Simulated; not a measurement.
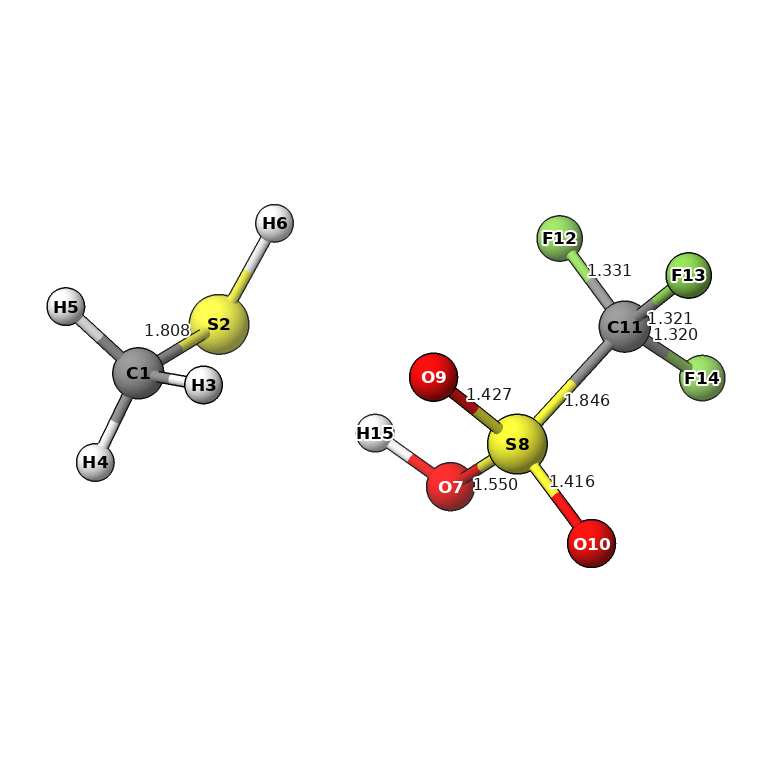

The numbers beside the sticks are distances in Å. Sticks don't show bond order. The computed structure is the end point of a PBE0-D4/def2-TZVP optimisation. No frequency run is at hand to confirm it as a minimum.

Assign a bond order to each marked bond.

C1–S2 single; O7–S8 single; S8–O9 double; S8–O10 double; S8–C11 single; C11–F12 single; C11–F13 single; C11–F14 single.

Give the structure as SMILES.

CS.O=S(=O)(O)C(F)(F)F

Timing: the PBE0-D4/def2-TZVP relaxation behind this took 18 s (wall time) on one NVIDIA H100 GPU, with 6 threads (processor not recorded). Shared GPU; development build.
